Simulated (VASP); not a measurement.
**Ni: geometry relaxation (part 1 of 2)**

The run: geometry relaxation of Ni (Fm-3m, 1 atom in the cell). Method and program: Kohn-Sham DFT of a periodic cell, r2SCAN with rVV10, VASP PAW PBE potentials, recommended, spin-polarised (VASP 6.6.1).

The structure was built on a prototype by a generator; it need not be a known phase. It belongs to a series of runs on one base structure; here: ladder = r2scan-rvv10.

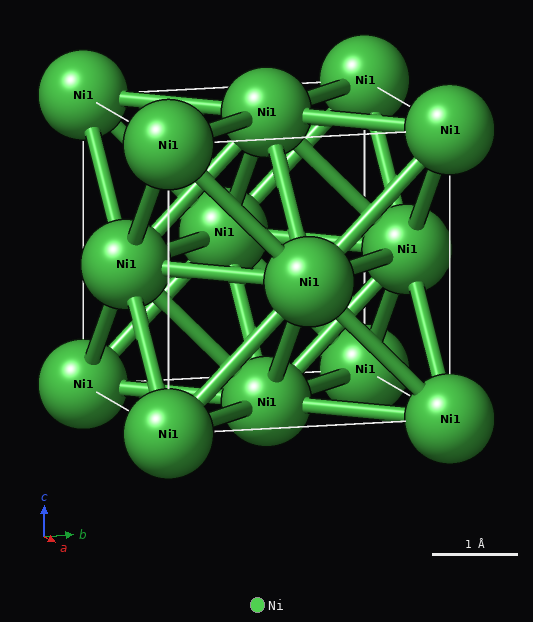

*The starting structure (ball-and-stick view of the cell 4 times as large as that of the calculation, set on its symmetry axes, seen slightly off an axis; atoms are numbered from 1 in the order of the input).*

Near neighbours in the crystal (not all of them lie inside the picture): Ni has 12 Ni at 2.45 Å.

## INCAR
```
SYSTEM = Ni
PREC     = Accurate       ! precision mode
ENCUT    = 600            ! plane-wave cutoff, eV
EDIFF    = 1E-6           ! SCF threshold, eV
ISMEAR   = 1              ! smearing method
SIGMA    = 0.1            ! smearing width, eV
LREAL    = .False.        ! projectors in reciprocal space
LASPH    = .True.         ! aspherical terms in the spheres
NELM     = 120            ! most SCF steps
ALGO     = Normal         ! electronic algorithm
ISIF     = 3              ! what is computed and relaxed
LWAVE    = .False.        ! write WAVECAR
LCHARG   = .False.        ! write CHGCAR
ISPIN    = 2              ! spin polarisation
MAGMOM   = 0.7            ! initial moments
LORBIT   = 11             ! projections on sites
LMAXMIX  = 4              ! l up to which the mixer works
METAGGA  = R2SCAN         ! meta-GGA
LMIXTAU  = .True.       
LUSE_VDW = .True.       
IVDW_NL  = 2            
BPARAM   = 11.95        
CPARAM   = 0.0093       
IBRION   = 2              ! ionic algorithm
NSW      = 40             ! ionic steps
EDIFFG   = -0.005         ! ionic threshold
```

## KPOINTS
```
regular mesh
0
Gamma
  20 20 20
  0 0 0
```

## POSCAR
```
Ni
1.0
    0.0000000000      1.7350000000      1.7350000000
    1.7350000000      0.0000000000      1.7350000000
    1.7350000000      1.7350000000      0.0000000000
Ni
1
Direct
    0.0000000000      0.0000000000      0.0000000000
```

Run as:
```bash
cat potpaw_PBE.64/Ni/POTCAR > POTCAR
mpirun -np 1 vasp_std > vasp.out
```

## OSZICAR
```
N       E                     dE             d eps       ncg     rms          rms(c)
DAV:   1     0.191530297499E+02    0.19153E+02   -0.54745E+03  9304   0.166E+03
DAV:   2    -0.135384932963E+02   -0.32692E+02   -0.31564E+02  9365   0.183E+02
DAV:   3    -0.140694127489E+02   -0.53092E+00   -0.53004E+00 10617   0.314E+01
DAV:   4    -0.140750303074E+02   -0.56176E-02   -0.56169E-02 10835   0.278E+00
DAV:   5    -0.140751752740E+02   -0.14497E-03   -0.14496E-03 10523   0.375E-01    0.111E+01
DAV:   6    -0.122712931094E+02    0.18039E+01   -0.29448E+01  9772   0.920E+01    0.854E+00
DAV:   7    -0.117182377702E+02    0.55306E+00   -0.78134E+00  9816   0.394E+01    0.245E+00
DAV:   8    -0.117088452374E+02    0.93925E-02   -0.41243E-02  9360   0.264E+00    0.163E+00
DAV:   9    -0.117011897325E+02    0.76555E-02   -0.60459E-02 10093   0.369E+00    0.505E-01
DAV:  10    -0.117023148496E+02   -0.11251E-02   -0.33532E-02 10818   0.250E+00    0.285E-01
DAV:  11    -0.117023359559E+02   -0.21106E-04   -0.21448E-02  9813   0.219E+00    0.230E-01
DAV:  12    -0.117021123841E+02    0.22357E-03   -0.42670E-03 10175   0.990E-01    0.279E-02
DAV:  13    -0.117021201187E+02   -0.77346E-05   -0.65559E-05 12499   0.103E-01    0.174E-02
DAV:  14    -0.117021267138E+02   -0.65951E-05   -0.28758E-05 10154   0.645E-02    0.701E-03
DAV:  15    -0.117021264983E+02    0.21549E-06   -0.25936E-06  5490   0.242E-02
   1 F= -.11702126E+02 E0= -.11702010E+02  d E =-.117021E+02  mag=     0.7312
       N       E                     dE             d eps       ncg     rms          rms(c)
DAV:   1    -0.117049827500E+02   -0.28560E-02   -0.46752E-02  9669   0.381E+00    0.455E-01
DAV:   2    -0.117027900714E+02    0.21927E-02   -0.43078E-02  9786   0.324E+00    0.259E-01
DAV:   3    -0.117021145095E+02    0.67556E-03   -0.72965E-03  9900   0.133E+00    0.905E-02
DAV:   4    -0.117020863651E+02    0.28144E-04   -0.16316E-04 10645   0.117E-01    0.386E-02
DAV:   5    -0.117020719775E+02    0.14388E-04   -0.32373E-05 11747   0.692E-02    0.153E-02
DAV:   6    -0.117020693599E+02    0.26176E-05   -0.16164E-05  9266   0.575E-02    0.683E-03
DAV:   7    -0.117020686091E+02    0.75082E-06   -0.69599E-06  8233   0.274E-02
   2 F= -.11702069E+02 E0= -.11701945E+02  d E =0.578892E-04  mag=     0.7273
       N       E                     dE             d eps       ncg     rms          rms(c)
DAV:   1    -0.117035129257E+02   -0.14436E-02   -0.22142E-02  9673   0.263E+00    0.318E-01
DAV:   2    -0.117024786313E+02    0.10343E-02   -0.21126E-02  9786   0.225E+00    0.184E-01
DAV:   3    -0.117021434094E+02    0.33522E-03   -0.36100E-03  9893   0.940E-01    0.631E-02
DAV:   4    -0.117021285418E+02    0.14868E-04   -0.75780E-05 10620   0.802E-02    0.267E-02
DAV:   5    -0.117021295695E+02   -0.10277E-05   -0.18683E-05 11783   0.554E-02    0.114E-02
DAV:   6    -0.117021311044E+02   -0.15349E-05   -0.97340E-06  8200   0.425E-02    0.484E-03
DAV:   7    -0.117021333739E+02   -0.22695E-05   -0.52101E-06  6559   0.242E-02    0.199E-03
DAV:   8    -0.117021333239E+02    0.50024E-07   -0.41793E-07  4634   0.876E-03
   3 F= -.11702133E+02 E0= -.11702014E+02  d E =-.682559E-05  mag=     0.7300
```

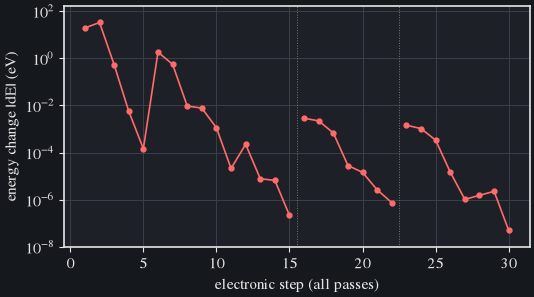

*Convergence of the self-consistent field: energy change |dE| against the electronic step. Each stretch between dotted lines is the SCF of one geometry step of a relaxation.*

The 3 ionic steps take 7 to 15 electronic steps each. The density is held fixed in the first few steps, and dE rises again when its update begins.

## Parts of OUTCAR
```
SYSTEM = Ni
   PREC = Accurate
   ENCUT = 600
   EDIFF = 1E-6
   ISMEAR = 1
   LREAL = .False.
   LASPH = .True.
   NELM = 120
   ISIF = 3
   ISPIN = 2
   LORBIT = 11
   METAGGA = R2SCAN
   IVDW_NL = 2
   BPARAM = 11.95
   IBRION = 2
   NSW = 40
   EDIFFG = -0.005

 ion  position               nearest neighbor table
   1  0.000  0.000  0.000-

  LATTYP: Found a face centered cubic cell.
 ALAT       =     3.4700000000

  Lattice vectors:

 A1 = (   0.0000000000,   1.7350000000,   1.7350000000)
 A2 = (   1.7350000000,   0.0000000000,   1.7350000000)
 A3 = (   1.7350000000,   1.7350000000,   0.0000000000)

Analysis of symmetry for initial positions (statically):
=====================================================================
 Subroutine PRICEL returns:
 Original cell was already a primitive cell.

 Routine SETGRP: Setting up the symmetry group for a
 face centered cubic supercell.

 Subroutine GETGRP returns: Found 48 space group operations
 (whereof 48 operations were pure point group operations)
 out of a pool of 48 trial point group operations.

The static configuration has the point symmetry O_h .

Analysis of symmetry for dynamics (positions and initial velocities):
=====================================================================
 Subroutine PRICEL returns:
 Original cell was already a primitive cell.

 Routine SETGRP: Setting up the symmetry group for a
 face centered cubic supercell.

 Subroutine GETGRP returns: Found 48 space group operations
 (whereof 48 operations were pure point group operations)
 out of a pool of 48 trial point group operations.

The dynamic configuration has the point symmetry O_h .

Analysis of structural, dynamic, and magnetic symmetry:
=====================================================================
 Subroutine PRICEL returns:
 Original cell was already a primitive cell.

 Routine SETGRP: Setting up the symmetry group for a
 face centered cubic supercell.

 Subroutine GETGRP returns: Found 48 space group operations
 (whereof 48 operations were pure point group operations)
 out of a pool of 48 trial point group operations.

The overall configuration has the point symmetry O_h .

 Subroutine INISYM returns: Found 48 space group operations
 (whereof 48 operations are pure point group operations),
 and found     1 'primitive' translations

----------------------------------------------------------------------------------------

                                     Primitive cell

  volume of cell :      10.4455

  direct lattice vectors                    reciprocal lattice vectors
     0.000000000  1.735000000  1.735000000    -0.288184438  0.288184438  0.288184438
     1.735000000  0.000000000  1.735000000     0.288184438 -0.288184438  0.288184438
     1.735000000  1.735000000  0.000000000     0.288184438  0.288184438 -0.288184438

  length of vectors
     2.453660531  2.453660531  2.453660531     0.499150089  0.499150089  0.499150089

  position of ions in fractional coordinates (direct lattice)
     0.000000000  0.000000000  0.000000000

  ion indices of the primitive-cell ions
   primitive index   ion index
                 1           1

----------------------------------------------------------------------------------------

 KPOINTS: regular mesh

Automatic generation of k-mesh.
 Grid dimensions read from file:
 generate k-points for:   20   20   20

 Generating k-lattice:

  Cartesian coordinates                     Fractional coordinates (reciprocal lattice)
    -0.014409222  0.014409222  0.014409222     0.050000000  0.000000000  0.000000000
     0.014409222 -0.014409222  0.014409222     0.000000000  0.050000000  0.000000000
     0.014409222  0.014409222 -0.014409222     0.000000000  0.000000000  0.050000000

  Length of vectors
     0.024957504  0.024957504  0.024957504

  Shift w.r.t. Gamma in fractional coordinates (k-lattice)
     0.000000000  0.000000000  0.000000000

 Subroutine IBZKPT returns following result:
 ===========================================

 Found    256 irreducible k-points:

 Following reciprocal coordinates:
            Coordinates               Weight
  0.000000  0.000000  0.000000      1.000000
  0.050000  0.000000  0.000000      8.000000
  0.100000  0.000000  0.000000      8.000000
  0.150000  0.000000  0.000000      8.000000
  0.200000  0.000000  0.000000      8.000000
  0.250000  0.000000  0.000000      8.000000
  0.300000  0.000000  0.000000      8.000000
  0.350000  0.000000  0.000000      8.000000
  0.400000  0.000000  0.000000      8.000000
  0.450000  0.000000  0.000000      8.000000
  0.500000  0.000000  0.000000      4.000000
  0.050000  0.050000  0.000000      6.000000
  0.100000  0.050000  0.000000     24.000000
  0.150000  0.050000  0.000000     24.000000
  0.200000  0.050000  0.000000     24.000000
  0.250000  0.050000  0.000000     24.000000
  0.300000  0.050000  0.000000     24.000000
  0.350000  0.050000  0.000000     24.000000
  0.400000  0.050000  0.000000     24.000000
  0.450000  0.050000  0.000000     24.000000
  0.500000  0.050000  0.000000     24.000000
 -0.450000  0.050000  0.000000     24.000000
 -0.400000  0.050000  0.000000     24.000000
 -0.350000  0.050000  0.000000     24.000000
 [... further k-points ...]
   k-points           NKPTS =    256   k-points in BZ     NKDIM =    256   number of bands    NBANDS=      9
   number of dos      NEDOS =    301   number of ions     NIONS =      1
   total plane-waves  NPLWV =   8000
   dimension x,y,z NGX =    20 NGY =   20 NGZ =   20
   dimension x,y,z NGXF=    40 NGYF=   40 NGZF=   40
   ions per type =               1
   NGX,Y,Z   is equivalent  to a cutoff of  13.55, 13.55, 13.55 a.u.
   NGXF,Y,Z  is equivalent  to a cutoff of  27.10, 27.10, 27.10 a.u.
 SYSTEM =  Ni
   PREC   = accura    normal or accurate (medium, high low for compatibility)
   ISTART =      0    job   : 0-new  1-cont  2-samecut
   ICHARG =      2    charge: 1-file 2-atom 10-const
   ISPIN  =      2    spin polarized calculation?
   LNONCOLLINEAR =      F non collinear calculations
   LSORBIT =      F    spin-orbit coupling
   LASPH  =      T    aspherical Exc in radial PAW
   ENCUT  =  600.0 eV  44.10 Ry    6.64 a.u.   4.90  4.90  4.90*2*pi/ulx,y,z
   NELM   =    120;   NELMIN=  2; NELMDL= -5     # of ELM steps
   EDIFF  = 0.1E-05   stopping-criterion for ELM
   LREAL  =      F    real-space projection
   EDIFFG = -.5E-02   stopping-criterion for IOM
   NSW    =     40    number of steps for IOM
   IBRION =      2    ionic relax: 0-MD 1-quasi-New 2-CG
   NFREE  =      1    steps in history (QN), initial steepest desc. (CG)
   ISIF   =      3    stress and relaxation
   ISYM   =      2    0-nonsym 1-usesym 2-fastsym
   POTIM  = 0.5000    time-step for ionic-motion
   TEBEG  =    0.0;   TEEND  =   0.0 temperature during run
   PSTRESS=    0.0 pullay stress
   NELECT =      10.0000    total number of electrons
   NUPDOWN=      -1.0000    fix difference up-down
   EMIN   =  10.00;   EMAX   =-10.00  energy-range for DOS
   EFERMI =   0.00;   METHOD = LEGACY
   ISMEAR =     1;   SIGMA  =   0.10  broadening in eV -4-tet -1-fermi 0-gaus
   EFERMI_NEDOS =   21; number of points for ismear=-14 and -15
   IALGO  =     38    algorithm
   IMIX   =      4    mixing-type and parameters
     AMIX     =   0.40;   BMIX     =  1.00
     AMIX_MAG =   1.60;   BMIX_MAG =  1.00
  volume/ion in A,a.u.               =      10.45        70.49
  Fermi-wavevector in a.u.,A,eV,Ry     =   1.613487  3.049047 35.420576  2.603339
  Thomas-Fermi vector in A             =   2.708548
   LORBIT       =     11    0 simple, 1 ext, 2 COOP (PROOUT), +10 PAW based schemes
   METAGGA = R2SCAN    functional components
   LHFCALC =     F    Hartree Fock is set to
   AEXX    =    0.0000 exact exchange contribution
   IVDW_NL    =     2    kernel type
   BPARAM     =11.9500
   IVDW    =     0    specifies the selected vdW correction
   LEPSILON=     F    determine dielectric tensor
   LRPA    =     F    only Hartree local field effects (RPA)
 conjugate gradient relaxation of ions
 spin polarized calculation
 Methfessel and Paxton  Order N= 1 SIGMA  =   0.10
  energy-cutoff  :      600.00
  volume of cell :       10.45
 maximum number of plane-waves:       360
   NGX =  9   NGY =  9   NGZ =  9

--------------------------------------- Ionic step        1  -------------------------------------------

 number of electron      10.0000000 magnetization       0.7000000

 number of electron       9.9999997 magnetization       0.7309145
```

The VASP run behind this took 7.2 min on one MPI rank of Intel Xeon Platinum 8488C (Sapphire Rapids). The host was shared with other jobs, which can slow a run.
